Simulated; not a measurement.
System: LiRuS2, space group P1 (No. 1), 4 atoms in the cell, a cell with substituted atoms.

```cif
data_structure
_symmetry_space_group_name_H-M 'P 1'
_symmetry_Int_Tables_number 1
_cell_length_a 3.4291
_cell_length_b 3.3911
_cell_length_c 6.1503
_cell_angle_alpha 91.821
_cell_angle_beta 88.753
_cell_angle_gamma 118.666
_cell_volume 62.72
loop_
_atom_site_label
_atom_site_type_symbol
_atom_site_fract_x
_atom_site_fract_y
_atom_site_fract_z
_atom_site_occupancy
S1 S 0.37045 0.77009 0.19556 1
S2 S 0.64412 0.25965 0.75856 1
Li1 Li 0.00072 0.97642 0.48965 1
Ru1 Ru 0.01872 0.02333 0.99392 1
```

DFT with r2SCAN, PAW plane waves, spin-orbit coupling, 6×6×3 k mesh, 500 eV cutoff.

What does the calculation give for the electronic structure?

It is a metal. The density of states at the Fermi level is about 1.6 per eV and cell (mean within 0.25 eV), or 0.4 per atom. By projected weight, the states within 0.3 eV of the Fermi level are Ru 4d (65 %) and S 3p (30 %). Over the range shown, the centre of the Ru 4d weight lies 1.7 eV below the Fermi level, and about 70 % of the shell is filled.

The run is magnetic, with a net spin moment of 1.0 μB a cell, so time reversal doesn't pair the spinor levels. The structure was built from a prototype or by substitution, so it need not be a known phase. The atoms aren't at rest in this cell (largest force 2.2 eV/Å), so the relaxed material can differ.

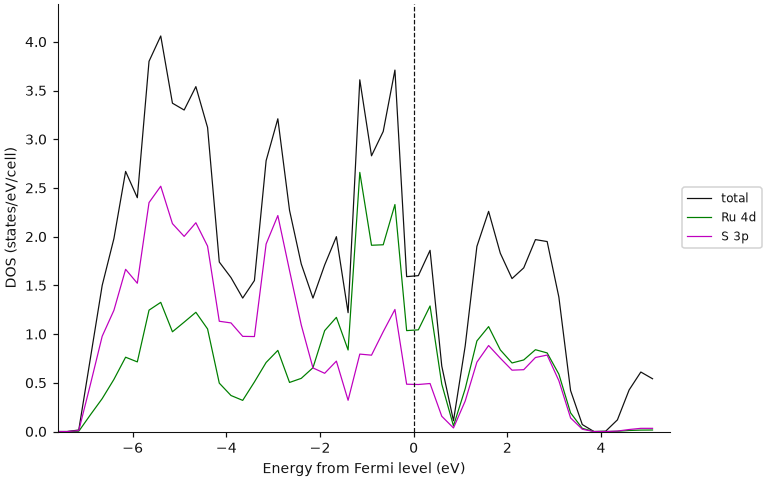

Density of states. Energies are counted from the Fermi level. The partial curves are projected on Löwdin-orthogonalised atomic shells.

Time and hardware: the run behind this (4 atoms in its input) took 2.6 min of wall time on 2 threads (processor not recorded). The program was a development build.
